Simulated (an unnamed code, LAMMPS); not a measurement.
# Glassy 60SiO2-40Na2O (mol %) (195 atoms): where an added charge goes, part 2 of 4

Does an extra electron or hole in glassy 60SiO2-40Na2O (mol %) (195 atoms) stay spread out, or do the atoms trap it?

unnamed code; Kohn-Sham DFT, PBE, PAW (set soft_2), plane waves.

The cell: 39 Si, 52 Na and 104 O. The quench rate of 20 K/ps is many orders above laboratory rates. The starting topology of bonds comes from the classical model. The Brillouin zone is sampled at Γ only, in a cell whose shortest periodic width is 13 Å.

So far. Step 2 (Single point at the start): The r.m.s. force at the start is 1.4 eV/Å. Step 3 (Relaxation): The relaxation converged after 15 steps, 19.3 eV below its start, with a largest force component of 0.021 eV/Å.

## (4) Single point at the relaxed geometry

One more single point at the end of the walk gives the fuller output and checks the residual forces.

The input, input.yaml:

```yaml
crystal:
  lattice:
    - [12.9957, 0.0, 0.0]
    - [0.0, 12.9957, 0.0]
    - [0.0, 0.0, 12.9957]
  atoms:
    - { symbol: Si, position: [0.14079, 0.37831, 0.90813] }
    - { symbol: Si, position: [0.78548, 0.71407, 0.14666] }
    - { symbol: Si, position: [0.35364, 0.37021, 0.4475] }
    - { symbol: Si, position: [0.43023, 0.89073, 0.1563] }
    - { symbol: Si, position: [0.58102, 0.25014, 0.02668] }
    - { symbol: Si, position: [0.37534, 0.9493, 0.76974] }
    [... 183 atom lines left out ...]
    - { symbol: O, position: [0.60598, 0.17266, 0.56812] }
    - { symbol: O, position: [0.22992, 0.94915, 0.33813] }
    - { symbol: O, position: [0.93344, 0.44172, 0.11656] }
    - { symbol: O, position: [0.46028, 0.44778, 0.24966] }
    - { symbol: O, position: [0.35162, 0.26041, 0.50508] }
    - { symbol: O, position: [0.27759, 0.4678, 0.47314] }
kpoints:
  mp_grid: { grid: [1, 1, 1] }
hamiltonian:
  xc: pbe
scf:
  occupations: { method: fermi_dirac, width: 0.025 }
output:
  forces: true
  stress: true
  populations: true
  dos:
    method: { smearing: { sigma: 0.15 } }
    de: 0.1
    projected: { site_lists: { Na: [Na], O: [O], Si: [Si] } }
  eigenvalues: true
  write_density: true
  write_potential: true
  volumetric_format: npy
  elf: true
```

The run is started by

```console
$ dft run input.yaml --threads 8 --pin off --max-ram 15872MiB --backend cpu --events-out ev --progress --plain --runs-dir out
```

Numbers of over 12 decimals in the logs are rounded to 6 here.

The program printed:

```text
[...]
Crystal: 195 atoms, lattice volume = 2194.821 Å³
Basis set: ecut = 420 eV, 42931 PW (Γ), exchange–correlation on 180×180×180 points (8 copies of the dense FFT grid, shifted against one another)
Bands: 819, of which v1, the nominal top of the filled ones, is band 624 counted from 1 (623 counted from 0)
Symmetry: 1 space group operations
[...]
k-points: 1
[...]
SCF iter   1: F=—  HF=-161286.268648 eV  |F-HF|=—  |Δ(HF+E_count)|=         —  Δρ=2.21e-3  dr2=1.74e-1  ethr=1.77e-3  ⟨swp⟩=6.0  Hψ=3386  notcnv=0  defer=47
[...]
SCF iter  10: F=-161286.201907 eV  HF=-161286.201907 eV  |F-HF|=7.63e-9  |Δ(HF+E_count)|=   2.06e-8  Δρ=5.85e-7  dr2=7.76e-9  ethr=8.01e-12  ⟨swp⟩=15.0  Hψ=5920  notcnv=0
SCF 1 converged in 10 iterations: F = -161286.201907 eV  dr2 = 7.76e-9
[...]
SCF converged after 10 iterations
Free energy (F): -161286.201907 eV
[...]
Internal energy: -161286.201907 eV  (E = F + TS)
E sigma→0 (E₀):  -161286.201907 eV
Fermi energy:    7.410923 eV
[...]
--- Forces (eV/Å), atoms counted from 1 ---
  atom   1  Si    -0.00154759    -0.00221483    -0.00083271
  atom   2  Si    -0.00704167     0.00108344    -0.00192191
  atom   3  Si     0.00272233     0.00823296    -0.00349822
  atom   4  Si    -0.00488023     0.00115512    -0.00502015
  atom   5  Si    -0.00254312     0.00260092    -0.00771683
  atom   6  Si    -0.00362625    -0.00228838     0.00199282
  atom   7  Si     0.00315016    -0.00075082    -0.00048855
  atom   8  Si     0.00083425    -0.00257154    -0.00452416
  atom   9  Si    -0.00743170    -0.00242148     0.01051821
  atom  10  Si     0.00235404     0.00132334     0.00067901
  atom  11  Si    -0.00788706     0.00188786     0.00241497
  atom  12  Si    -0.00519274     0.00130195    -0.00221287
  atom  13  Si    -0.00911899    -0.00084711    -0.00575610
  atom  14  Si    -0.00454565     0.00083486     0.00081286
[...]
atom 194  O      0.00095053    -0.00403639     0.00125560
  atom 195  O      0.00416057    -0.00247646    -0.00381746
  max |Σ_I F_I| component: 8.45e-5 eV/Å
--- Stress (GPa, compression-positive) ---
        9.307672       0.496121      -1.259256
        0.496121       7.410587      -0.335386
       -1.259255      -0.335384       8.681158
  P = ⅓ Tr σ = 8.4665 GPa (84.665 kbar)
--- Band table (eV) ---
[...]
--- Löwdin populations: 195 sites ---
  site symbol       q [e]
     0     Si      2.2996
     1     Si      2.3590
     2     Si      2.4289
[...]
194      O      6.8131
  spilling = 0.008640 (of n_electrons = 1248.000000)
```

The job ended after 54 s (8 threads of Arm Neoverse V2, shared host; peak memory 4.1 GiB).

Numbers from this run:

```
free energy                                      : -161286.2019 eV
free energy per atom                             : -827.1087 eV/atom
SCF cycles                                       : 10
pressure                                         : 8.466 GPa
r.m.s. force component                           : 0.00376 eV/Å
longest force                                    : 0.02309 eV/Å
Fermi energy                                     : 7.411 eV
gap (highest filled to lowest empty level) : 3.408 eV
spilling of the projection                       : 0.00864
```

Löwdin charges by element and coordination (they lack the spilled electrons, 0.055 e an atom on average):

```csv
element,coordination,atoms,mean charge (e),spread,least,most
Na,all,52,0.787,0.0091,0.766,0.807
Na,4,14,0.785,0.011,0.773,0.807
Na,5,29,0.786,0.0084,0.766,0.801
Na,6,6,0.790,0.005,0.781,0.797
Na,7,3,0.794,0.0064,0.785,0.799
O,all,104,-0.898,0.0902,-1.05,-0.774
O,2,8,-0.789,0.0087,-0.801,-0.774
O,3,27,-0.824,0.0439,-0.957,-0.784
O,4,32,-0.876,0.0722,-0.998,-0.804
O,5,32,-0.993,0.0143,-1.02,-0.962
O,6,5,-1.01,0.0269,-1.05,-0.971
Si,all,39,1.62,0.0599,1.50,1.73
Si,4,38,1.62,0.0601,1.50,1.73
Si,5,1,1.57,0,1.57,1.57
```

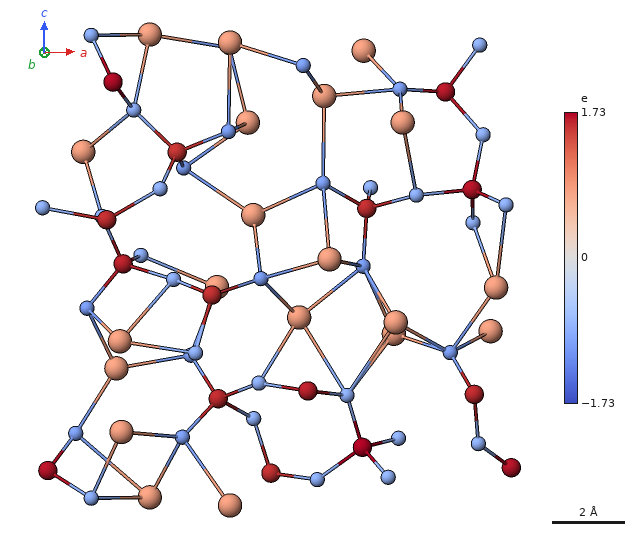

Atoms coloured by Löwdin charge. Drawn is a slice 4 Å thick, seen along the normal of the ac plane.

Density of states as counts of states in windows of 1 eV (from the Fermi level), total and the larger projections:

```csv
from (eV),to (eV),total,O p,Si p,Na s
-10,-9,28.2,20.1,4.0,0.0
-9,-8,35.2,26.5,6.4,0.1
-8,-7,31.3,24.2,4.0,0.4
-7,-6,87.4,70.8,7.7,1.6
-6,-5,101.8,88.3,5.6,2.2
-5,-4,109.9,100.8,3.1,1.9
-4,-3,121.4,114.3,2.5,1.2
-3,-2,69.2,66.5,0.8,0.4
-2,-1,3.2,3.1,0.0,0.0
-1,1,0.0,0.0,0.0,0.0
1,2,2.0,0.0,0.0,1.1
2,3,3.7,0.4,0.2,1.9
3,4,17.4,2.2,1.4,7.7
4,5,33.8,4.1,6.8,10.3
```

Between -26 and -10 eV lie 557 more states.

The stored curve holds about 1144 of the 1248 electrons; the rest, give or take the few that broadening carries across the Fermi level, lie in deeper levels below its range.

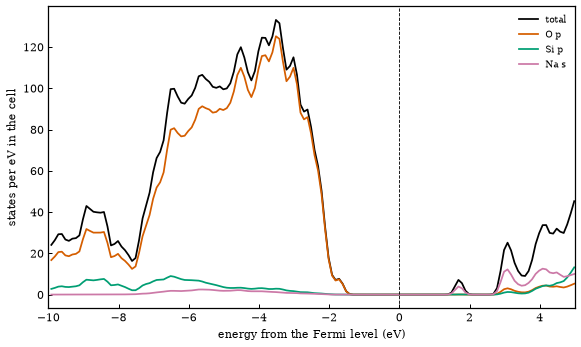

Total and projected density of states, with the broadening of the input.

The levels nearest the highest filled one (over half full), pooled over k-points and spins:

```csv
level less the highest filled one (eV),occupation
-0.546,2
-0.482,2
-0.443,2
-0.438,2
-0.271,2
0,2
3.41,0
4.66,0
4.71,0
4.79,0
4.85,0
4.95,0
```

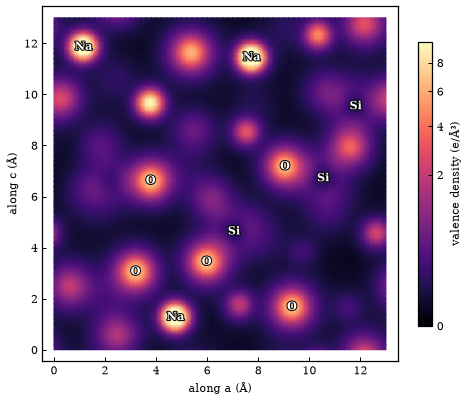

Valence density in the ac plane at fractional y = 0.222, with atoms of Si and Na and O within 0.2 Å of it. It is the smooth field of the valence electrons, not physical close to the nuclei. The map starts off the cell's origin, so that atoms lie inside it. The colour scale is stretched toward low values.

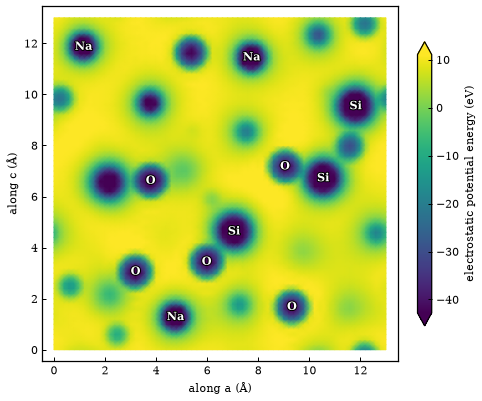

Electrostatic potential energy in the ac plane at fractional y = 0.222, with atoms of Si and Na and O within 0.2 Å of it. With pseudopotentials it is smooth inside the atoms' cores, unlike the true potential. The map starts off the cell's origin, so that atoms lie inside it.

Filled and empty levels are parted by 3.41 eV (at Γ alone); a semilocal functional tends to put such gaps too low. In a disordered cell it changes from sample to sample, and tail or defect levels can set it. Mean Löwdin charges: Na +0.79, O -0.90, Si +1.62 e (they miss 0.86 % of the electrons, so they add up to more than the cell's charge). The largest share in the top eV of filled states is O p (98 % of the projected weight), and in the lowest eV of empty states Na s (57 % of the projected weight).

## (5) An extra electron, atoms held

The electron count changes by one with the atoms held: a vertical process, on a uniform background, with spin and a narrow Fermi–Dirac smearing. Its energy against the neutral cell hangs on the program's zero of potential.

The input, input.yaml:

```yaml
crystal:
  lattice:
    - [12.9957, 0.0, 0.0]
    - [0.0, 12.9957, 0.0]
    - [0.0, 0.0, 12.9957]
  atoms:
    [... the 195 atom lines of step 4 ...]
total_charge: -1
kpoints:
  mp_grid: { grid: [1, 1, 1] }
hamiltonian:
  xc: pbe
scf:
  occupations: { method: fermi_dirac, width: 0.01 }
  lower_state_search: "off"
output:
  forces: true
  stress: true
  populations: true
  dos:
    method: { smearing: { sigma: 0.15 } }
    de: 0.1
    projected: { site_lists: { Na: [Na], O: [O], Si: [Si] } }
  eigenvalues: true
  write_density: true
  write_potential: true
  volumetric_format: npy
magnetization:
  spin_polarized: true
  initial_magnetization: 1
```

The program printed:

```text
[...]
Crystal: 195 atoms, lattice volume = 2194.821 Å³
Basis set: ecut = 420 eV, 42931 PW (Γ), exchange–correlation on 180×180×180 points (8 copies of the dense FFT grid, shifted against one another)
Bands: 820, of which v1, the nominal top of the filled ones, is band 625 counted from 1 (624 counted from 0)
Symmetry: 1 space group operations
[...]
k-points: 1
[...]
Starting moments: Σ|m| = 1 μB on 195 of 195 sites
[...]
SCF iter   1: F=—  HF=-161372.947408 eV  |F-HF|=—  |Δ(HF+E_count)|=         —  Δρ=4.99e-2 (↑4.93e-2 ↓4.99e-2)  dr2=2.54e2  dr2_m=6.11e-3  M=1.000 μB ∫|m|=1.004 μB  β_m=1.00  ethr=3.10e-3  ⟨swp⟩=7.0  Hψ=6644  notcnv=0  defer=48
[...]
spin=Collinear: Resta preconditioning applied to the charge; magnetization (m = ρ↑ − ρ↓) channel mixes plain (no charge-response kernel on spin).
SCF iter   2: F=—  HF=-161315.160714 eV  |F-HF|=—  |Δ(HF+E_count)|=         —  Δρ=3.04e-2 (↑3.03e-2 ↓3.04e-2)  dr2=1.06e2  dr2_m=4.06e-4  M=0.881 μB ∫|m|=0.924 μB  β_m=0.30  ethr=3.10e-3  ⟨swp⟩=2.0  Hψ=3046  notcnv=0  defer=376
[...]
SCF iter   9: F=—  HF=-161277.107287 eV  |F-HF|=—  |Δ(HF+E_count)|=   2.95e-3  Δρ=1.64e-4 (↑1.64e-4 ↓1.25e-4)  dr2=1.08e-3  dr2_m=1.24e-4  M=0.357 μB ∫|m|=0.380 μB  β_m=0.30  ethr=2.72e-7  ⟨swp⟩=2.0  Hψ=2526  notcnv=0  defer=377
[...]
spin-set hold released at iteration 9 (site moments contracting): the magnetisation degrees of freedom join the quasi-Newton model from the next iteration; the mixer history was flushed
SCF iter  10: F=—  HF=-161277.107762 eV  |F-HF|=—  |Δ(HF+E_count)|=   4.75e-4  Δρ=1.25e-4 (↑1.25e-4 ↓9.52e-5)  dr2=6.39e-4  dr2_m=8.29e-5  M=0.329 μB ∫|m|=0.349 μB  β_m=0.65  ethr=8.66e-8  ⟨swp⟩=2.0  Hψ=1265  notcnv=0  defer=377
SCF iter  11: F=—  HF=-161277.108848 eV  |F-HF|=—  |Δ(HF+E_count)|=   1.09e-3  Δρ=3.77e-5 (↑3.77e-5 ↓2.93e-5)  dr2=4.62e-5  dr2_m=1.58e-5  M=0.207 μB ∫|m|=0.220 μB  β_m=0.74  ethr=5.12e-8  ⟨swp⟩=2.5  Hψ=2376  notcnv=0  defer=377
[...]
SCF iter  17: F=-161277.109769 eV  HF=-161277.109769 eV  |F-HF|=1.42e-8  |Δ(HF+E_count)|=   2.76e-7  Δρ=7.95e-7 (↑7.95e-7 ↓7.22e-7)  dr2=3.81e-8  dr2_m=1.30e-9  M=0.002 μB ∫|m|=0.002 μB  β_m=0.83  ethr=8.01e-12  ⟨swp⟩=18.0  Hψ=13186  notcnv=0
SCF iter  18: F=-161277.109769 eV  HF=-161277.109769 eV  |F-HF|=2.76e-9  |Δ(HF+E_count)|=   1.20e-8  Δρ=3.71e-7 (↑3.43e-7 ↓3.71e-7)  dr2=9.39e-9  dr2_m=1.90e-10  M=0.000 μB ∫|m|=0.000 μB  ethr=3.05e-12  ⟨swp⟩=5.0  Hψ=8103  notcnv=0
WARN: the starting moments were not kept: the SCF closed with an absolute magnetisation of 4.3e-4 μB, where they sum to 1 μB in size (195 sites). That is at most 0.1 of that sum. Measured as dr2_m measures the in/out step, that magnetisation stands 4.8e-10 eV from none, [...]
SCF 1 converged in 18 iterations: F = -161277.109769 eV  dr2 = 9.39e-9
[...]
SCF converged after 18 iterations
Magnetization: 0.0004 μB (624.5002 up, 624.4998 down)
Absolute magnetization: 0.0004 μB (∫|ρ↑−ρ↓|, with the PAW one-centre terms)
[...]
Per-site moments (μB) at R_I (Å): [(4.5304046329464515e-7, 0.662973), (3.062091771241678e-7, 0.650469), (3.1559568769922715e-7, 0.663628), (3.540945032967885e-7, 0.654816), (4.19762788768749e-7, 0.650267), [...]
Free energy (F): -161277.109769 eV
[...]
Internal energy: -161277.095906 eV  (E = F + TS)
E sigma→0 (E₀):  -161277.102837 eV
Entropy (-TS):   -0.013863 eV (-0.071 meV/atom)
Fermi energy:    9.097060 eV
[...]
Σ components = -161277.109769   (vs F -161277.109769, Δ=0.00e0)
--- Forces (eV/Å), atoms counted from 1 ---
  atom   1  Si     0.03354673    -0.04280654    -0.06374414
  atom   2  Si    -0.03474502     0.01712962    -0.00075547
  atom   3  Si     0.05440810     0.02909402     0.01033876
  atom   4  Si    -0.00336504    -0.02020519    -0.04097558
[...]
atom 195  O     -0.02341666     0.00487050    -0.01556667
  max |Σ_I F_I| component: 1.12e-4 eV/Å
--- Stress (GPa, compression-positive) ---
        9.433411       0.491820      -1.228525
        0.491820       7.554589      -0.320397
       -1.228524      -0.320396       8.810021
  P = ⅓ Tr σ = 8.5993 GPa (85.993 kbar)
--- Band table (eV) ---
[...]
--- Löwdin populations: 195 sites ---
  site symbol       q [e]    m [muB]
     0     Si      2.3049     0.0000
     1     Si      2.3629     0.0000
     2     Si      2.4318     0.0000
[...]
194      O      6.8149     0.0000
  spilling = 0.008661 (of n_electrons = 1249.000000)
```

It took 2.5 min on 8 threads; peak memory 7.6 GiB; 20 min of CPU time.

The program notes that starting moments were not kept.

An extra electron, atoms held: the energy stands 9.09 eV above that of the reference. An odd electron should give 1 μB; this run ended with the carrier shared between both spins.

The levels nearest the highest filled one (over half full), pooled over k-points and spins:

```csv
level less the highest filled one (eV),occupation
-3.42,1
-3.42,1
0,0.5
0,0.5
1.26,0
1.26,0
1.30,0
1.30,0
```

## (6) An extra electron, atoms relaxed

The atoms now respond to the charge; the energy gained comes from screening by the atoms, from trapping if the charge localises, and from any strain left in the reference.

input.yaml, the sections that differ from step 5:

```yaml
output:
  forces: true
relax:
  f_tol: 0.05
  max_steps: 90
# crystal, total_charge, kpoints, hamiltonian, scf, magnetization: as in step 5
```

The program printed:

```text
[...]
Crystal: 195 atoms, lattice volume = 2194.821 Å³
Basis set: ecut = 420 eV, 42931 PW (Γ), exchange–correlation on 180×180×180 points (8 copies of the dense FFT grid, shifted against one another)
Bands: 820, of which v1, the nominal top of the filled ones, is band 625 counted from 1 (624 counted from 0)
Symmetry: 1 space group operations
[...]
k-points: 1
[...]
Starting moments: Σ|m| = 1 μB on 195 of 195 sites
[...]
SCF iter   1: F=—  HF=-161372.947405 eV  |F-HF|=—  |Δ(HF+E_count)|=         —  Δρ=4.99e-2 (↑4.93e-2 ↓4.99e-2)  dr2=2.54e2  dr2_m=6.11e-3  M=1.000 μB ∫|m|=1.004 μB  β_m=1.00  ethr=3.10e-3  ⟨swp⟩=7.0  Hψ=6644  notcnv=0  defer=48
[...]
SCF iter   2: F=—  HF=-161315.160732 eV  |F-HF|=—  |Δ(HF+E_count)|=         —  Δρ=3.04e-2 (↑3.03e-2 ↓3.04e-2)  dr2=1.06e2  dr2_m=4.06e-4  M=0.881 μB ∫|m|=0.924 μB  β_m=0.30  ethr=3.10e-3  ⟨swp⟩=2.0  Hψ=3046  notcnv=0  defer=376
[...]
SCF iter   9: F=—  HF=-161277.107956 eV  |F-HF|=—  |Δ(HF+E_count)|=   2.95e-3  Δρ=1.64e-4 (↑1.64e-4 ↓1.25e-4)  dr2=1.08e-3  dr2_m=1.24e-4  M=0.357 μB ∫|m|=0.380 μB  β_m=0.30  ethr=2.72e-7  ⟨swp⟩=2.0  Hψ=2526  notcnv=0  defer=377
[...]
SCF iter  11: F=—  HF=-161277.109528 eV  |F-HF|=—  |Δ(HF+E_count)|=   1.10e-3  Δρ=3.78e-5 (↑3.78e-5 ↓2.93e-5)  dr2=4.64e-5  dr2_m=1.58e-5  M=0.206 μB ∫|m|=0.220 μB  β_m=0.74  ethr=5.12e-8  ⟨swp⟩=2.5  Hψ=2376  notcnv=0  defer=377
[...]
SCF iter  14: F=-161277.109756 eV  HF=-161277.109752 eV  |F-HF|=4.08e-6  |Δ(HF+E_count)|=   2.30e-5  Δρ=8.71e-6 (↑8.71e-6 ↓8.04e-6)  dr2=7.79e-7  dr2_m=1.21e-6  M=0.061 μB ∫|m|=0.065 μB  β_m=0.94  ethr=2.67e-10  ⟨swp⟩=1.0  Hψ=4149  notcnv=0
SCF iter  15: F=-161277.109766 eV  HF=-161277.109766 eV  |F-HF|=9.00e-8  |Δ(HF+E_count)|=   1.40e-5  Δρ=5.84e-6 (↑4.40e-6 ↓5.84e-6)  dr2=1.01e-6  dr2_m=1.99e-7  M=0.024 μB ∫|m|=0.026 μB  ethr=6.23e-11  ⟨swp⟩=1.0  Hψ=4786  notcnv=0
[...]
SCF 1 converged in 15 iterations: F = -161277.109766 eV  dr2 = 1.01e-6
[...]
relax step   1: F+E_penalty+E_count = -161277.10976607 eV  Δ(F+E_penalty+E_count) = +0.000e0 eV  max|allowed force component| = 7.820e-2 eV/Å  Δτ_max = 0.0000 Å  (15 SCF iters, dr2 threshold 6.25e-5 eV, accepted)
[...]
Starting moments: Σ|m| = 1 μB on 195 of 195 sites; this step starts from the density that it was given
[...]
SCF iter   1: F=—  HF=-161277.113115 eV  |F-HF|=—  |Δ(HF+E_count)|=         —  Δρ=1.65e-4 (↑1.63e-4 ↓1.65e-4)  dr2=1.35e-3  dr2_m=2.47e-7  M=0.025 μB ∫|m|=0.026 μB  β_m=0.30  ethr=1.07e-7  ⟨swp⟩=3.0  Hψ=5049  notcnv=0  defer=377
[...]
spin=Collinear: Kerker preconditioning applied to the charge; magnetization (m = ρ↑ − ρ↓) channel mixes plain (no charge-response kernel on spin).
SCF iter   2: F=—  HF=-161277.112981 eV  |F-HF|=—  |Δ(HF+E_count)|=   1.35e-4  Δρ=1.22e-4 (↑1.20e-4 ↓1.22e-4)  dr2=8.19e-4  dr2_m=1.89e-7  M=0.023 μB ∫|m|=0.024 μB  β_m=0.65  ethr=1.07e-7  ⟨swp⟩=2.0  Hψ=1265  notcnv=0  defer=377
SCF iter   3: F=—  HF=-161277.112732 eV  |F-HF|=—  |Δ(HF+E_count)|=   2.49e-4  Δρ=2.32e-5 (↑2.32e-5 ↓2.30e-5)  dr2=9.79e-5  dr2_m=6.55e-8  M=0.014 μB ∫|m|=0.015 μB  β_m=0.62  ethr=6.56e-8  ⟨swp⟩=2.0  Hψ=2413  notcnv=0  defer=377
[...]
SCF iter  11: F=—  HF=-161277.113586 eV  |F-HF|=—  |Δ(HF+E_count)|=   5.65e-8  Δρ=6.13e-7 (↑6.13e-7 ↓6.13e-7)  dr2=1.49e-7  dr2_m=3.85e-11  M=-0.000 μB ∫|m|=0.000 μB  β_m=0.98  ethr=3.07e-11  ⟨swp⟩=2.0  Hψ=1893  notcnv=0  defer=377
SCF iter  12: F=-161277.113586 eV  HF=-161277.113586 eV  |F-HF|=5.88e-8  |Δ(HF+E_count)|=   1.73e-8  Δρ=5.26e-7 (↑5.26e-7 ↓5.26e-7)  dr2=7.08e-8  dr2_m=3.05e-12  M=-0.000 μB ∫|m|=0.000 μB  ethr=8.01e-12  ⟨swp⟩=3.0  Hψ=4134  notcnv=0
the starting moments were not kept: the SCF closed with an absolute magnetisation of 8.8e-5 μB, where they sum to 1 μB in size (195 sites). That is at most 0.1 of that sum. Measured as dr2_m measures the in/out step, that magnetisation stands 1.7e-11 eV from none, at or under the dr2_threshold of 1.0e-7 eV: it is no larger than a step whose dr2_m would equal this threshold.
SCF 2 converged in 12 iterations: F = -161277.113586 eV  dr2 = 7.08e-8
relax step   2: F+E_penalty+E_count = -161277.11358611 eV  Δ(F+E_penalty+E_count) = -3.820e-3 eV  max|allowed force component| = 4.831e-2 eV/Å  Δτ_max = 0.0038 Å  (12 SCF iters, accepted)
SCF converged after 12 iterations
Magnetization: -0.0001 μB (624.5000 up, 624.5000 down)
Absolute magnetization: 0.0001 μB (∫|ρ↑−ρ↓|, with the PAW one-centre terms)
[...]
Per-site moments (μB) at R_I (Å): [(-1.0512433808363212e-7, 0.663099), (-6.991093536665449e-8, 0.650576), (-7.086135612802037e-8, 0.663543), (-8.216727477882178e-8, 0.654879), (-9.828833003183064e-8, 0.650346), [...]
Free energy (F): -161277.113586 eV
[...]
Internal energy: -161277.099723 eV  (E = F + TS)
E sigma→0 (E₀):  -161277.106655 eV
Entropy (-TS):   -0.013863 eV (-0.071 meV/atom)
Fermi energy:    9.092499 eV
[...]
Σ components = -161277.113586   (vs F -161277.113586, Δ=0.00e0)
--- Forces (eV/Å), atoms counted from 1 ---
  atom   1  Si     0.01522074    -0.02530962    -0.03962896
  atom   2  Si    -0.02030290     0.01302498     0.00086400
  atom   3  Si     0.03036071     0.01582257     0.00933987
  atom   4  Si     0.00219887    -0.01390190    -0.02049317
[...]
atom 195  O     -0.01045345     0.00167459    -0.01306884
  max |Σ_I F_I| component: 3.61e-4 eV/Å
--- Relaxed structure (2 steps of the walk, 2 accepted, 0 SCFs on fresh bases) ---
  F+E_penalty+E_count = -161277.11358611 eV   max|allowed force component| = 4.831e-2 eV/Å
  atoms:
    - { symbol: Si, position: [0.140761, 0.378301, 0.908017] }
    - { symbol: Si, position: [0.785548, 0.714087, 0.146640] }
    - { symbol: Si, position: [0.353706, 0.370209, 0.447504] }
    - { symbol: Si, position: [0.430154, 0.890658, 0.156265] }
[...]
- { symbol: O, position: [0.277600, 0.467800, 0.473103] }
```

Run time: 2.8 min. Hardware: 8 threads; peak memory 7.4 GiB; 22 min of CPU time.

The relaxation converged after 2 steps, 0.00382 eV below its start, with a largest force component of 0.048 eV/Å.

An extra electron, atoms relaxed: the energy stands 9.09 eV above that of the reference. An odd electron should give 1 μB; this run ended with the carrier shared between both spins.

(Continued in part 3 of 4.)

[Logs are printed without paths, hosts, clocks, repeated set-up lines and the standing remarks that a program may print on its own settings, such as how far it seeks lower states.]

[Hosts, paths, dates, database ids (printed as entryN), source tags and the programs' standing remarks are cut or masked in the printed files.]
